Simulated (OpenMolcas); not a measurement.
**A workflow on CoP2H6Br2 (CoBr2(PH3)2)**

Aim: a series of 10 runs (ROHF/ANO-RCC-MB, CASSCF(7,5)/ANO-RCC-VDZP, CASPT2(7,5)/ANO-RCC-VDZP, SC-NEVPT2(7,5)/ANO-RCC-VDZP, MC-PDFT[ftPBE](7,5)/ANO-RCC-VDZP) of Br2CoH6P2. 

Program for the calculation: OpenMolcas 26.06.

1 further run of the same task is left out (it didn't finish).

### Step 1. The structure to begin with

CoP2H6Br2 has 11 atoms, charge 0, and is taken as a quartet. As SMILES, `[PH3]->[Co](<-[PH3])([Br])[Br]`. The shape comes from GFN2-xTB, which is rough for such elements, and wasn't checked as a minimum.

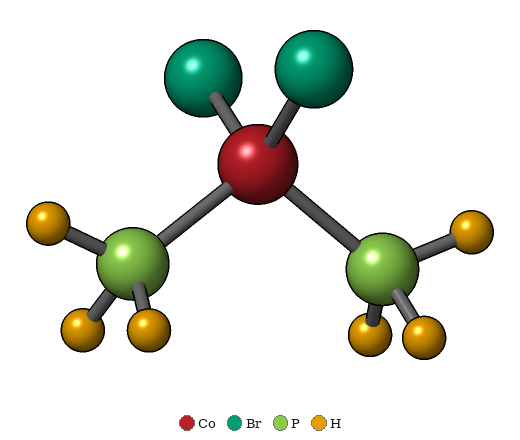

The structure, seen from a chosen angle (cobalt red, bromine teal, phosphorus green, hydrogen amber).

### Step 2. A single-point energy at ROHF/ANO-RCC-MB (DKH2) (run 1)

step1.inp reads:

```
&GATEWAY
 XBAS
 Co.ANO-RCC-MB
 Br.ANO-RCC-MB
 P.ANO-RCC-MB
 H.ANO-RCC-MB
 End of Basis
 ZMAT
 Co1
 Br2 1 2.286807
 Br3 1 2.288708 2 115.28622
 P4 1 2.297753 2 108.59377 3 -122.43188
 H5 4 1.381681 1 122.10781 2 -173.87192
 H6 4 1.380464 5 95.17056 1 131.37247
 H7 4 1.381499 6 95.18942 5 -95.76636
 P8 1 2.297358 2 109.52729 4 -115.40826
 H9 8 1.381547 1 122.52376 2 53.4393
 H10 8 1.381022 9 95.04677 1 132.07329
 H11 8 1.382217 10 94.98731 9 -95.6285
 End of ZMAT

&SEWARD
 Relativistic
 R02E00

&SCF
 UHF
 Spin
 4
 PrOrbitals
 1 1

&RASSCF
 FileOrb
 $Project.UnaOrb
 Spin
 4
 Nactel
 3 0 0
 Inactive
 65
 Ras2
 3
 OutOrbitals
 Canonical
 OrbListing
 Nothing
```

Started as:

```sh
$ export MOLCAS_MEM=1860
$ pymolcas step1.inp > step1.log
```

Standard output (excerpt; [...] marks lines left out):

```text
--- Start Module: gateway ---
[...]
--- Stop Module: gateway /rc=_RC_ALL_IS_WELL_ ---
[...]
      Basis functions           78
[...]
--- Start Module: scf ---
[...]
       Convergence after 173 Iterations
[...]
::    Total SCF energy                              -7286.9257589019
[...]
      Total spin, S                                     1.5013223754
[...]
--- Stop Module: scf /rc=_RC_ALL_IS_WELL_ ---
[...]
--- Start Module: rasscf ---
[...]
      Number of active orbitals                  3
[...]
      Spin quantum number                      1.5
[...]
      Active orbitals                            3
[...]
      Number of CSFs                             1
[...]
      Number of root(s) required                 1
[...]
      Convergence after  7 iterations
[...]
      printout of CI-coefficients larger than  0.05 for root  1
      energy=   -7286.924690
      conf/sym  111     Coeff  Weight
             1  uuu   1.00000 1.00000
      Natural orbitals and occupation numbers for root  1
      sym 1:   1.000000   1.000000   1.000000
      ************************************************************************************************************************
      *                                                    Final results                                                     *
[...]
::    RASSCF root number  1 Total energy:  -7286.92468971
[...]
      Total electronic charge=  133.000000
      Total            charge=   -0.000000
[...]
      Dipole Moment (debye):
      Origin of the operator (angstrom)=    0.2889    0.0006    0.1787
                   X= -8.7236E+00               Y=  1.2079E-02               Z= -5.5788E+00           Total=  1.0355E+01
      Quadrupole Moment (debye*angstrom):
[...]
--- Stop Module: rasscf /rc=_RC_ALL_IS_WELL_ ---
[...]
```

It took 48 s on 1 thread of Intel Xeon 6975P-C (Granite Rapids), shared host; peak memory 0.46 GiB.

### Step 3. The vertical excitations at CASSCF(7,5)/ANO-RCC-VDZP (DKH2, RICD fitting, 5 states averaged) (run 2)

step2.input reads:

```
&GATEWAY
 XBAS
 Co.ANO-RCC-MB
 Br.ANO-RCC-MB
 P.ANO-RCC-MB
 H.ANO-RCC-MB
 End of Basis
 ZMAT
 Co1
 Br2 1 2.286807
 Br3 1 2.288708 2 115.28622
 P4 1 2.297753 2 108.59377 3 -122.43188
 H5 4 1.381681 1 122.10781 2 -173.87192
 H6 4 1.380464 5 95.17056 1 131.37247
 H7 4 1.381499 6 95.18942 5 -95.76636
 P8 1 2.297358 2 109.52729 4 -115.40826
 H9 8 1.381547 1 122.52376 2 53.4393
 H10 8 1.381022 9 95.04677 1 132.07329
 H11 8 1.382217 10 94.98731 9 -95.6285
 End of ZMAT

&SEWARD
 Relativistic
 R02E00

&RASSCF
 FileOrb
 $CurrDir/step1.RasOrb
 Alter
 2
 1 52 64
 1 53 65
 Spin
 4
 Nactel
 7 0 0
 Inactive
 63
 Ras2
 5
 CIRoot
 5 5 1
 OrbListing
 Nothing
>>> COPY $Project.RunFile RUNFIL1
>>> COPY $Project.RasOrb INPORB

&GATEWAY
 XBAS
 Co.ANO-RCC-VDZP
 Br.ANO-RCC-VDZP
 P.ANO-RCC-VDZP
 H.ANO-RCC-VDZP
 End of Basis
 ZMAT
 Co1
 Br2 1 2.286807
 Br3 1 2.288708 2 115.28622
 P4 1 2.297753 2 108.59377 3 -122.43188
 H5 4 1.381681 1 122.10781 2 -173.87192
 H6 4 1.380464 5 95.17056 1 131.37247
 H7 4 1.381499 6 95.18942 5 -95.76636
 P8 1 2.297358 2 109.52729 4 -115.40826
 H9 8 1.381547 1 122.52376 2 53.4393
 H10 8 1.381022 9 95.04677 1 132.07329
 H11 8 1.382217 10 94.98731 9 -95.6285
 End of ZMAT
 RICD

&SEWARD
 Relativistic
 R02E00
>>> COPY $Project.RunFile RUNFIL2

&EXPBAS

&RASSCF
 FileOrb
 $Project.ExpOrb
 Spin
 4
 Nactel
 7 0 0
 Inactive
 63
 Ras2
 5
 CIRoot
 5 5 1
 OrbListing
 Nothing
```

Started as:

```sh
$ export MOLCAS_MEM=1860
$ pymolcas step2.input > step2.log
```

Standard output (excerpt; [...] marks lines left out):

```text
--- Start Module: gateway ---
[...]
--- Stop Module: gateway /rc=_RC_ALL_IS_WELL_ ---
[...]
      Basis functions           78
[...]
      Number of active orbitals                  5
[...]
      Spin quantum number                      1.5
[...]
      Active orbitals                            5
[...]
      Number of CSFs                            10
[...]
      Number of root(s) required                 5
[...]
      Convergence after 13 iterations
[...]
      printout of CI-coefficients larger than  0.05 for root  1
      energy=   -7286.925073
      conf/sym  11111     Coeff  Weight
             1  22uuu   0.94181 0.88700
             3  2uu2u   0.31186 0.09725
             9  uu2u2  -0.12527 0.01569
[...]
      Natural orbitals and occupation numbers for root  1
      sym 1:   1.984306   1.984306   1.015694   1.000000   1.015694
      Natural orbitals and occupation numbers for root  2
      sym 1:   1.204955   1.795045   1.795045   1.000000   1.204955
      Natural orbitals and occupation numbers for root  3
      sym 1:   1.778568   1.221432   1.778568   1.000000   1.221432
[...]
::    RASSCF root number  1 Total energy:  -7286.92507334
::    RASSCF root number  2 Total energy:  -7286.91278379
[...]
      Basis functions          154
[...]
--- Start Module: expbas ---
[...]
--- Stop Module: expbas /rc=_RC_ALL_IS_WELL_ ---
[...]
      Convergence after 17 iterations
[...]
      Natural orbitals and occupation numbers for root  2
      sym 1:   1.093577   1.906423   1.906423   1.000000   1.093577
      Natural orbitals and occupation numbers for root  3
      sym 1:   1.793293   1.206707   1.793293   1.000000   1.206707
      Natural orbitals and occupation numbers for root  4
      sym 1:   1.000072   1.999928   1.000000   1.999928   1.000072
      Natural orbitals and occupation numbers for root  5
      sym 1:   1.740199   1.000000   1.259801   1.259801   1.740199
      ************************************************************************************************************************
      *                                                    Final results                                                     *
[...]
::    RASSCF root number  2 Total energy:  -7287.22912539
::    RASSCF root number  3 Total energy:  -7287.22472031
::    RASSCF root number  4 Total energy:  -7287.22328683
::    RASSCF root number  5 Total energy:  -7287.21373853
[...]
      Total electronic charge=  133.000000
      Total            charge=   -0.000000
[...]
```

Run time: 61 s. Hardware: 1 thread of Intel Xeon 6975P-C (Granite Rapids), shared host; peak memory 0.46 GiB.

The roots found:

| excited state | energy (eV) |
| --- | --- |
| 1 | 0.312 |
| 2 | 0.432 |
| 3 | 0.471 |
| 4 | 0.731 |

Runs 3 to 5 aren't shown in full; the table further down has their settings and results.

(Part 1 of 2 ends here.)
